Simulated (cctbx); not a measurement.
# Structure factors of ZnSiAs₂: free atoms against the crystal

ZnSiAs₂, tetragonal, space group I4̄2d (No. 122); a = 5.671 Å and c = 11.038 Å. Static structure factors of the conventional cell, from a PBE density from GPAW (a 450 eV cutoff and 4 × 4 × 4 k-points), are set against those of free spherical atoms at the same places. The cell and the atoms were relaxed with PBE first. The right panel gives the relative changes of the structure factors for X-rays and for electrons, without the weakest reflections.

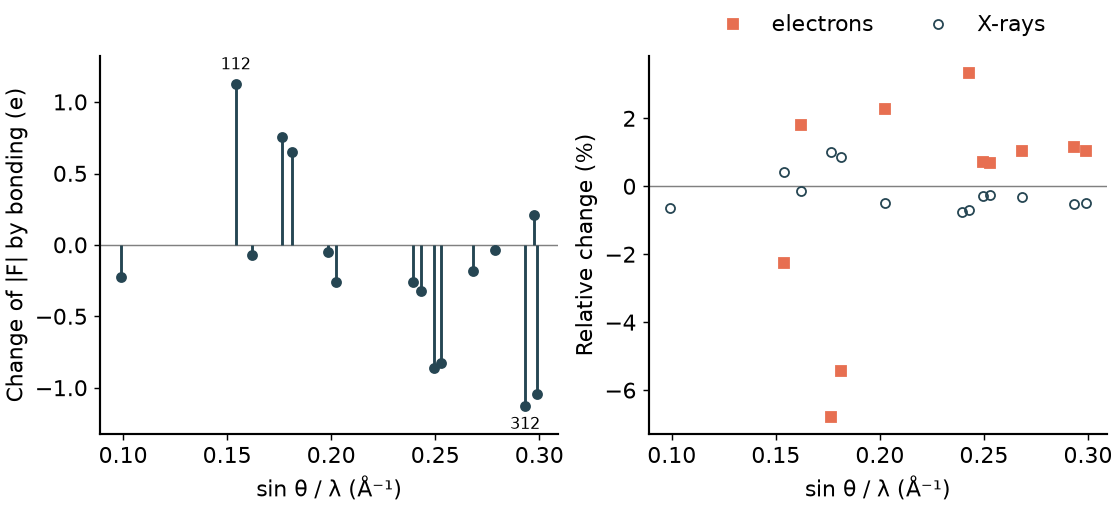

Among the reflections shown the largest change is on 112: |F| goes from 268.06 to 269.19 e, a change of +0.4 %. Electrons feel the nuclei and the electrons together, and at low angles the two nearly cancel, so the same change of density weighs more: for electrons the structure factor of 200 changes by −6.8 %, for X-rays by 1.0 %.

| reflection | d (Å) | free atoms (e) | crystal (e) | change (e) |
| --- | --- | --- | --- | --- |
| 101 | 5.044 | 35.08 | 34.86 | −0.226 |
| 112 | 3.244 | 268.06 | 269.19 | 1.127 |
| 103 | 3.087 | 51.60 | 51.53 | −0.071 |
| 200 | 2.836 | 75.13 | 75.88 | 0.757 |
| 004 | 2.760 | 76.03 | 76.68 | 0.649 |
| 202 | 2.522 | 1.31 | 1.26 | −0.046 |
| 211 | 2.472 | 51.84 | 51.59 | −0.256 |
| 213 | 2.088 | 34.69 | 34.43 | −0.262 |

The run says nothing on whether this crystal structure is the stable one.

Values given without a source come from calculations.

Wall times in the study that this comes from, which may hold more runs than are used here (ZnSiAs2), on shared hosts:

| program | run | level | atoms | k-mesh | cutoff | hardware | wall time |
| --- | --- | --- | --- | --- | --- | --- | --- |
| GPAW | SCF and density | PBE | 8 | 4×4×4 | 450 eV | 4 MPI ranks of Arm Neoverse V2 | 20 s |
| cctbx | structure factors | – | – | – | – | 1 thread of Arm Neoverse V2 | 0.28 s |

Each time is that of one step. Some steps read the files of earlier runs, which need not all be listed here.
